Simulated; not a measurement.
## GaH5O2: molecular dynamics (part 1 of 3)

The run: molecular dynamics of GaH5O2. Method and program: RKS B3LYP-D4/def2-SVP.

It belongs to a series of runs on one base structure; here: dynamics from the highest image of the converged band.

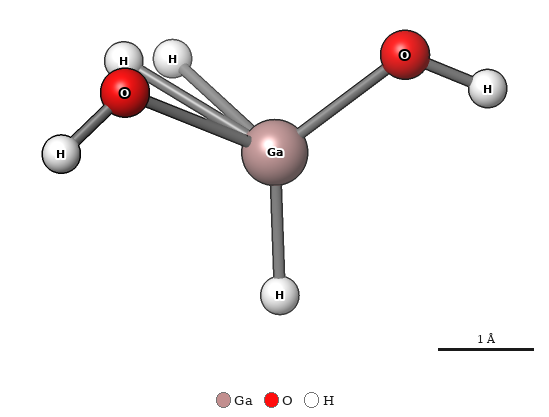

Figure 1. The starting structure (ball-and-stick view, seen at a tilt). Sticks mark near contacts.

The input
```yaml
crystal:
  periodic: [false, false, false]
  atoms:
    - { symbol: Ga, position_ang: [-0.000237, 0.071416, 0.041688] }
    - { symbol: O, position_ang: [0.006033, 0.174623, 1.994573] }
    - { symbol: H, position_ang: [-0.802593, -0.056954, 2.475791] }
    - { symbol: O, position_ang: [1.639649, -0.446627, -0.455248] }
    - { symbol: H, position_ang: [1.698654, -0.762162, -1.36561] }
    - { symbol: H, position_ang: [-1.348267, -0.264565, -0.666926] }
    - { symbol: H, position_ang: [0.078015, 1.856412, 0.561149] }
    - { symbol: H, position_ang: [0.008348, 1.338557, 1.429583] }
basis:
  gaussian: { orbitals: def2-SVP }
hamiltonian:
  xc: b3lyp
  dispersion: d4
md:
  timestep: 0.5
  n_steps: 200
  ensemble: nve
  temperature: 300.0
  initial_velocities: maxwell_boltzmann
  seed: 6721
```

Machine: 2 threads of Intel Xeon (Granite Rapids), 32 GiB of memory available, shared host.

Launch command:
```bash
dft run input.yaml --threads 2 --pin off --max-ram 3072MiB --backend cpu --events-out ev --progress --plain --runs-dir out
```

Log
```
Engine: dft, x86_64-unknown-linux-gnu
Functional definition: B3LYP
  parameter a0 = 0.2
  parameter ax = 0.72
  parameter ac = 0.81
  exchange = (1 - a0 - ax)*slater_x + ax*b88_x + a0*exact_x
  correlation = (1 - ac)*vwn_rpa_c + ac*lyp_c
892 factors; integrals over basis functions are off by at most 3.9e-4 eV
mean field evaluation 1: about -56534.9648 eV, gradient 7.5e1 eV
mean field evaluation 2: about -56485.4339 eV, gradient 1.7e2 eV
mean field evaluation 4: about -56544.2498 eV, gradient 1.5e1 eV
mean field evaluation 8: about -56544.6133 eV, gradient 1.5e-1 eV
mean field -56544.61333528 eV, -2077.9762127559 hartree, gradient 3.2e-5 eV, S^2 0.000000; 0 other end points of the search recorded, 0 dependent functions left out
the calculation of the forces begins
reference -56544.61357133 eV, -2077.9762214309 hartree; 26, 26 occupied and 59, 59 virtual orbitals, 892 factors
md step     0: t =     0.00 fs  T =   300.0 K  F+E_penalty+E_count = -56544.80141963 eV  E_kin = 0.232668 eV  conserved = -56544.56875163 eV  (24 SCF iters)
these checks for a lower state are left out or cut short: starts, cluster_reference, orbital_swaps, neighbouring_geometries, increment
892 factors; integrals over basis functions are off by at most 4.0e-4 eV
mean field evaluation 16: about -56544.6085 eV, gradient 9.4e-1 eV
mean field -56544.61224134 eV, -2077.9761725546 hartree, gradient 4.4e-5 eV, S^2 0.000000; 0 other end points of the search recorded, 0 dependent functions left out
the calculation of the forces begins
reference -56544.61247715 eV, -2077.9761812202 hartree; 26, 26 occupied and 59, 59 virtual orbitals, 892 factors
md step     1: t =     0.50 fs  T =   297.8 K  F+E_penalty+E_count = -56544.79969248 eV  E_kin = 0.230956 eV  conserved = -56544.56873632 eV  (24 SCF iters, 3 dispersion substeps)
[... from here on the SCF iterations and repeated set-up lines of each step are left out, up to the last step ...]
md step     2: t =     1.00 fs  T =   291.7 K  F+E_penalty+E_count = -56544.79489725 eV  E_kin = 0.226217 eV  conserved = -56544.56868006 eV  (24 SCF iters, 3 dispersion substeps)
md step     3: t =     1.50 fs  T =   282.8 K  F+E_penalty+E_count = -56544.78792129 eV  E_kin = 0.219328 eV  conserved = -56544.56859346 eV  (24 SCF iters, 3 dispersion substeps)
md step     4: t =     2.00 fs  T =   272.9 K  F+E_penalty+E_count = -56544.78012918 eV  E_kin = 0.211639 eV  conserved = -56544.56849026 eV  (24 SCF iters, 3 dispersion substeps)
md step     5: t =     2.50 fs  T =   264.0 K  F+E_penalty+E_count = -56544.77314610 eV  E_kin = 0.204762 eV  conserved = -56544.56838376 eV  (24 SCF iters, 3 dispersion substeps)
md step     6: t =     3.00 fs  T =   258.4 K  F+E_penalty+E_count = -56544.76866103 eV  E_kin = 0.200380 eV  conserved = -56544.56828070 eV  (24 SCF iters, 3 dispersion substeps)
md step     7: t =     3.50 fs  T =   258.0 K  F+E_penalty+E_count = -56544.76831440 eV  E_kin = 0.200131 eV  conserved = -56544.56818349 eV  (24 SCF iters, 3 dispersion substeps)
md step     8: t =     4.00 fs  T =   265.1 K  F+E_penalty+E_count = -56544.77366544 eV  E_kin = 0.205574 eV  conserved = -56544.56809137 eV  (24 SCF iters, 3 dispersion substeps)
md step     9: t =     4.50 fs  T =   281.3 K  F+E_penalty+E_count = -56544.78620204 eV  E_kin = 0.218193 eV  conserved = -56544.56800855 eV  (24 SCF iters, 3 dispersion substeps)
md step    10: t =     5.00 fs  T =   308.6 K  F+E_penalty+E_count = -56544.80729642 eV  E_kin = 0.239347 eV  conserved = -56544.56794903 eV  (24 SCF iters, 3 dispersion substeps)
md step    11: t =     5.50 fs  T =   348.2 K  F+E_penalty+E_count = -56544.83800460 eV  E_kin = 0.270055 eV  conserved = -56544.56794915 eV  (24 SCF iters, 3 dispersion substeps)
md step    12: t =     6.00 fs  T =   400.3 K  F+E_penalty+E_count = -56544.87856817 eV  E_kin = 0.310495 eV  conserved = -56544.56807359 eV  (24 SCF iters, 3 dispersion substeps)
md step    13: t =     6.50 fs  T =   463.0 K  F+E_penalty+E_count = -56544.92751651 eV  E_kin = 0.359096 eV  conserved = -56544.56842009 eV  (24 SCF iters, 3 dispersion substeps)
md step    14: t =     7.00 fs  T =   530.3 K  F+E_penalty+E_count = -56544.98035719 eV  E_kin = 0.411257 eV  conserved = -56544.56910023 eV  (24 SCF iters, 3 dispersion substeps)
md step    15: t =     7.50 fs  T =   590.6 K  F+E_penalty+E_count = -56545.02822333 eV  E_kin = 0.458068 eV  conserved = -56544.57015517 eV  (24 SCF iters, 3 dispersion substeps)
md step    16: t =     8.00 fs  T =   627.2 K  F+E_penalty+E_count = -56545.05781079 eV  E_kin = 0.486454 eV  conserved = -56544.57135700 eV  (24 SCF iters, 3 dispersion substeps)
md step    17: t =     8.50 fs  T =   623.4 K  F+E_penalty+E_count = -56545.05545087 eV  E_kin = 0.483485 eV  conserved = -56544.57196601 eV  (24 SCF iters, 3 dispersion substeps)
md step    18: t =     9.00 fs  T =   576.7 K  F+E_penalty+E_count = -56545.01819520 eV  E_kin = 0.447292 eV  conserved = -56544.57090291 eV  (24 SCF iters, 3 dispersion substeps)
md step    19: t =     9.50 fs  T =   515.7 K  F+E_penalty+E_count = -56544.96800704 eV  E_kin = 0.399991 eV  conserved = -56544.56801581 eV  (25 SCF iters, 3 dispersion substeps)
md step    20: t =    10.00 fs  T =   496.7 K  F+E_penalty+E_count = -56544.95072108 eV  E_kin = 0.385220 eV  conserved = -56544.56550155 eV  (24 SCF iters, 3 dispersion substeps)
md step    21: t =    10.50 fs  T =   563.5 K  F+E_penalty+E_count = -56545.00320107 eV  E_kin = 0.437009 eV  conserved = -56544.56619194 eV  (24 SCF iters, 3 dispersion substeps)
md step    22: t =    11.00 fs  T =   703.1 K  F+E_penalty+E_count = -56545.11490787 eV  E_kin = 0.545273 eV  conserved = -56544.56963439 eV  (24 SCF iters, 3 dispersion substeps)
md step    23: t =    11.50 fs  T =   853.4 K  F+E_penalty+E_count = -56545.23452807 eV  E_kin = 0.661850 eV  conserved = -56544.57267811 eV  (24 SCF iters, 3 dispersion substeps)
md step    24: t =    12.00 fs  T =   954.8 K  F+E_penalty+E_count = -56545.31396424 eV  E_kin = 0.740482 eV  conserved = -56544.57348214 eV  (24 SCF iters, 3 dispersion substeps)
md step    25: t =    12.50 fs  T =   985.5 K  F+E_penalty+E_count = -56545.33677657 eV  E_kin = 0.764282 eV  conserved = -56544.57249488 eV  (24 SCF iters, 3 dispersion substeps)
md step    26: t =    13.00 fs  T =   958.7 K  F+E_penalty+E_count = -56545.31438143 eV  E_kin = 0.743528 eV  conserved = -56544.57085354 eV  (24 SCF iters, 3 dispersion substeps)
md step    27: t =    13.50 fs  T =   903.6 K  F+E_penalty+E_count = -56545.27008413 eV  E_kin = 0.700780 eV  conserved = -56544.56930422 eV  (24 SCF iters, 3 dispersion substeps)
md step    28: t =    14.00 fs  T =   849.9 K  F+E_penalty+E_count = -56545.22727905 eV  E_kin = 0.659150 eV  conserved = -56544.56812935 eV  (24 SCF iters, 3 dispersion substeps)
md step    29: t =    14.50 fs  T =   821.3 K  F+E_penalty+E_count = -56545.20432381 eV  E_kin = 0.636947 eV  conserved = -56544.56737632 eV  (24 SCF iters, 3 dispersion substeps)
md step    30: t =    15.00 fs  T =   833.1 K  F+E_penalty+E_count = -56545.21319774 eV  E_kin = 0.646157 eV  conserved = -56544.56704078 eV  (24 SCF iters, 3 dispersion substeps)
md step    31: t =    15.50 fs  T =   892.4 K  F+E_penalty+E_count = -56545.25924334 eV  E_kin = 0.692091 eV  conserved = -56544.56715259 eV  (24 SCF iters, 3 dispersion substeps)
md step    32: t =    16.00 fs  T =   996.4 K  F+E_penalty+E_count = -56545.34058989 eV  E_kin = 0.772784 eV  conserved = -56544.56780576 eV  (24 SCF iters, 3 dispersion substeps)
md step    33: t =    16.50 fs  T =  1131.7 K  F+E_penalty+E_count = -56545.44683395 eV  E_kin = 0.877712 eV  conserved = -56544.56912197 eV  (24 SCF iters, 3 dispersion substeps)
md step    34: t =    17.00 fs  T =  1271.9 K  F+E_penalty+E_count = -56545.55757612 eV  E_kin = 0.986453 eV  conserved = -56544.57112320 eV  (24 SCF iters, 3 dispersion substeps)
md step    35: t =    17.50 fs  T =  1379.1 K  F+E_penalty+E_count = -56545.64300900 eV  E_kin = 1.069600 eV  conserved = -56544.57340853 eV  (24 SCF iters, 3 dispersion substeps)
md step    36: t =    18.00 fs  T =  1414.1 K  F+E_penalty+E_count = -56545.67139589 eV  E_kin = 1.096690 eV  conserved = -56544.57470586 eV  (24 SCF iters, 3 dispersion substeps)
md step    37: t =    18.50 fs  T =  1361.5 K  F+E_penalty+E_count = -56545.62900316 eV  E_kin = 1.055936 eV  conserved = -56544.57306735 eV  (24 SCF iters, 3 dispersion substeps)
md step    38: t =    19.00 fs  T =  1261.6 K  F+E_penalty+E_count = -56545.54665925 eV  E_kin = 0.978470 eV  conserved = -56544.56818914 eV  (24 SCF iters, 3 dispersion substeps)
md step    39: t =    19.50 fs  T =  1205.0 K  F+E_penalty+E_count = -56545.49872939 eV  E_kin = 0.934556 eV  conserved = -56544.56417359 eV  (23 SCF iters, 3 dispersion substeps)
md step    40: t =    20.00 fs  T =  1259.8 K  F+E_penalty+E_count = -56545.54280927 eV  E_kin = 0.977060 eV  conserved = -56544.56574966 eV  (25 SCF iters, 3 dispersion substeps)
md step    41: t =    20.50 fs  T =  1399.5 K  F+E_penalty+E_count = -56545.65638743 eV  E_kin = 1.085396 eV  conserved = -56544.57099186 eV  (23 SCF iters, 3 dispersion substeps)
md step    42: t =    21.00 fs  T =  1531.7 K  F+E_penalty+E_count = -56545.76238729 eV  E_kin = 1.187921 eV  conserved = -56544.57446620 eV  (24 SCF iters, 3 dispersion substeps)
md step    43: t =    21.50 fs  T =  1586.2 K  F+E_penalty+E_count = -56545.80458373 eV  E_kin = 1.230168 eV  conserved = -56544.57441582 eV  (23 SCF iters, 3 dispersion substeps)
md step    44: t =    22.00 fs  T =  1553.9 K  F+E_penalty+E_count = -56545.77758368 eV  E_kin = 1.205173 eV  conserved = -56544.57241050 eV  (23 SCF iters, 3 dispersion substeps)
md step    45: t =    22.50 fs  T =  1467.0 K  F+E_penalty+E_count = -56545.70792710 eV  E_kin = 1.137760 eV  conserved = -56544.57016732 eV  (23 SCF iters, 3 dispersion substeps)
md step    46: t =    23.00 fs  T =  1367.1 K  F+E_penalty+E_count = -56545.62871113 eV  E_kin = 1.060251 eV  conserved = -56544.56846012 eV  (23 SCF iters, 3 dispersion substeps)
md step    47: t =    23.50 fs  T =  1288.2 K  F+E_penalty+E_count = -56545.56649743 eV  E_kin = 0.999075 eV  conserved = -56544.56742207 eV  (24 SCF iters, 3 dispersion substeps)
md step    48: t =    24.00 fs  T =  1252.0 K  F+E_penalty+E_count = -56545.53800015 eV  E_kin = 0.971017 eV  conserved = -56544.56698348 eV  (24 SCF iters, 3 dispersion substeps)
md step    49: t =    24.50 fs  T =  1267.9 K  F+E_penalty+E_count = -56545.55045103 eV  E_kin = 0.983357 eV  conserved = -56544.56709449 eV  (24 SCF iters, 3 dispersion substeps)
md step    50: t =    25.00 fs  T =  1333.6 K  F+E_penalty+E_count = -56545.60210309 eV  E_kin = 1.034308 eV  conserved = -56544.56779501 eV  (24 SCF iters, 3 dispersion substeps)
md step    51: t =    25.50 fs  T =  1434.5 K  F+E_penalty+E_count = -56545.68169428 eV  E_kin = 1.112509 eV  conserved = -56544.56918546 eV  (24 SCF iters, 3 dispersion substeps)
md step    52: t =    26.00 fs  T =  1542.2 K  F+E_penalty+E_count = -56545.76736227 eV  E_kin = 1.196083 eV  conserved = -56544.57127902 eV  (24 SCF iters, 3 dispersion substeps)
md step    53: t =    26.50 fs  T =  1616.7 K  F+E_penalty+E_count = -56545.82746417 eV  E_kin = 1.253816 eV  conserved = -56544.57364779 eV  (24 SCF iters, 3 dispersion substeps)
md step    54: t =    27.00 fs  T =  1616.5 K  F+E_penalty+E_count = -56545.82859628 eV  E_kin = 1.253656 eV  conserved = -56544.57494038 eV  (24 SCF iters, 3 dispersion substeps)
md step    55: t =    27.50 fs  T =  1526.1 K  F+E_penalty+E_count = -56545.75671373 eV  E_kin = 1.183569 eV  conserved = -56544.57314474 eV  (24 SCF iters, 3 dispersion substeps)
md step    56: t =    28.00 fs  T =  1387.9 K  F+E_penalty+E_count = -56545.64449979 eV  E_kin = 1.076413 eV  conserved = -56544.56808671 eV  (24 SCF iters, 3 dispersion substeps)
md step    57: t =    28.50 fs  T =  1294.8 K  F+E_penalty+E_count = -56545.56837898 eV  E_kin = 1.004224 eV  conserved = -56544.56415491 eV  (24 SCF iters, 3 dispersion substeps)
md step    58: t =    29.00 fs  T =  1313.5 K  F+E_penalty+E_count = -56545.58464596 eV  E_kin = 1.018686 eV  conserved = -56544.56596024 eV  (24 SCF iters, 3 dispersion substeps)
md step    59: t =    29.50 fs  T =  1414.1 K  F+E_penalty+E_count = -56545.66783503 eV  E_kin = 1.096689 eV  conserved = -56544.57114602 eV  (23 SCF iters, 3 dispersion substeps)
md step    60: t =    30.00 fs  T =  1505.2 K  F+E_penalty+E_count = -56545.74171225 eV  E_kin = 1.167398 eV  conserved = -56544.57431474 eV  (24 SCF iters, 3 dispersion substeps)
md step    61: t =    30.50 fs  T =  1521.9 K  F+E_penalty+E_count = -56545.75438305 eV  E_kin = 1.180334 eV  conserved = -56544.57404948 eV  (24 SCF iters, 3 dispersion substeps)
md step    62: t =    31.00 fs  T =  1459.2 K  F+E_penalty+E_count = -56545.70370946 eV  E_kin = 1.131663 eV  conserved = -56544.57204673 eV  (25 SCF iters, 3 dispersion substeps)
md step    63: t =    31.50 fs  T =  1349.3 K  F+E_penalty+E_count = -56545.61636380 eV  E_kin = 1.046426 eV  conserved = -56544.56993760 eV  (24 SCF iters, 3 dispersion substeps)
md step    64: t =    32.00 fs  T =  1231.6 K  F+E_penalty+E_count = -56545.52351958 eV  E_kin = 0.955145 eV  conserved = -56544.56837490 eV  (25 SCF iters, 3 dispersion substeps)
md step    65: t =    32.50 fs  T =  1137.4 K  F+E_penalty+E_count = -56545.44951470 eV  E_kin = 0.882085 eV  conserved = -56544.56742928 eV  (23 SCF iters, 3 dispersion substeps)
md step    66: t =    33.00 fs  T =  1086.3 K  F+E_penalty+E_count = -56545.40955493 eV  E_kin = 0.842530 eV  conserved = -56544.56702536 eV  (25 SCF iters, 3 dispersion substeps)
md step    67: t =    33.50 fs  T =  1087.1 K  F+E_penalty+E_count = -56545.41023073 eV  E_kin = 0.843090 eV  conserved = -56544.56714102 eV  (25 SCF iters, 3 dispersion substeps)
md step    68: t =    34.00 fs  T =  1137.0 K  F+E_penalty+E_count = -56545.44966228 eV  E_kin = 0.881817 eV  conserved = -56544.56784549 eV  (25 SCF iters, 3 dispersion substeps)
md step    69: t =    34.50 fs  T =  1221.4 K  F+E_penalty+E_count = -56545.51652113 eV  E_kin = 0.947265 eV  conserved = -56544.56925613 eV  (24 SCF iters, 3 dispersion substeps)
md step    70: t =    35.00 fs  T =  1311.7 K  F+E_penalty+E_count = -56545.58870826 eV  E_kin = 1.017330 eV  conserved = -56544.57137806 eV  (24 SCF iters, 3 dispersion substeps)
md step    71: t =    35.50 fs  T =  1367.6 K  F+E_penalty+E_count = -56545.63436419 eV  E_kin = 1.060629 eV  conserved = -56544.57373500 eV  (25 SCF iters, 3 dispersion substeps)
md step    72: t =    36.00 fs  T =  1348.3 K  F+E_penalty+E_count = -56545.62062766 eV  E_kin = 1.045708 eV  conserved = -56544.57491963 eV  (25 SCF iters, 3 dispersion substeps)
md step    73: t =    36.50 fs  T =  1241.1 K  F+E_penalty+E_count = -56545.53553969 eV  E_kin = 0.962585 eV  conserved = -56544.57295497 eV  (25 SCF iters, 3 dispersion substeps)
md step    74: t =    37.00 fs  T =  1091.9 K  F+E_penalty+E_count = -56545.41471152 eV  E_kin = 0.846836 eV  conserved = -56544.56787584 eV  (24 SCF iters, 3 dispersion substeps)
md step    75: t =    37.50 fs  T =   994.3 K  F+E_penalty+E_count = -56545.33531047 eV  E_kin = 0.771141 eV  conserved = -56544.56416958 eV  (24 SCF iters, 3 dispersion substeps)
md step    76: t =    38.00 fs  T =  1011.8 K  F+E_penalty+E_count = -56545.35079916 eV  E_kin = 0.784680 eV  conserved = -56544.56611882 eV  (24 SCF iters, 3 dispersion substeps)
md step    77: t =    38.50 fs  T =  1111.7 K  F+E_penalty+E_count = -56545.43334099 eV  E_kin = 0.862196 eV  conserved = -56544.57114514 eV  (24 SCF iters, 3 dispersion substeps)
md step    78: t =    39.00 fs  T =  1204.0 K  F+E_penalty+E_count = -56545.50787797 eV  E_kin = 0.933769 eV  conserved = -56544.57410877 eV  (24 SCF iters, 3 dispersion substeps)
md step    79: t =    39.50 fs  T =  1225.8 K  F+E_penalty+E_count = -56545.52450239 eV  E_kin = 0.950687 eV  conserved = -56544.57381547 eV  (24 SCF iters, 3 dispersion substeps)
md step    80: t =    40.00 fs  T =  1172.1 K  F+E_penalty+E_count = -56545.48097558 eV  E_kin = 0.909057 eV  conserved = -56544.57191883 eV  (25 SCF iters, 3 dispersion substeps)
md step    81: t =    40.50 fs  T =  1073.1 K  F+E_penalty+E_count = -56545.40216148 eV  E_kin = 0.832234 eV  conserved = -56544.56992720 eV  (25 SCF iters, 3 dispersion substeps)
md step    82: t =    41.00 fs  T =   965.7 K  F+E_penalty+E_count = -56545.31734863 eV  E_kin = 0.748922 eV  conserved = -56544.56842677 eV  (26 SCF iters, 3 dispersion substeps)
md step    83: t =    41.50 fs  T =   879.9 K  F+E_penalty+E_count = -56545.24986944 eV  E_kin = 0.682382 eV  conserved = -56544.56748747 eV  (25 SCF iters, 3 dispersion substeps)
md step    84: t =    42.00 fs  T =   835.2 K  F+E_penalty+E_count = -56545.21482290 eV  E_kin = 0.647758 eV  conserved = -56544.56706440 eV  (25 SCF iters, 3 dispersion substeps)
md step    85: t =    42.50 fs  T =   840.6 K  F+E_penalty+E_count = -56545.21912369 eV  E_kin = 0.651957 eV  conserved = -56544.56716628 eV  (25 SCF iters, 3 dispersion substeps)
md step    86: t =    43.00 fs  T =   893.9 K  F+E_penalty+E_count = -56545.26114601 eV  E_kin = 0.693263 eV  conserved = -56544.56788345 eV  (26 SCF iters, 3 dispersion substeps)
```

The B3LYP-D4/def2-SVP dynamics run behind this (8 atoms in its input) needed 3.2 min on 2 threads of Intel Xeon 6975P-C (Granite Rapids). The machine was shared with other jobs. The program was a development build.
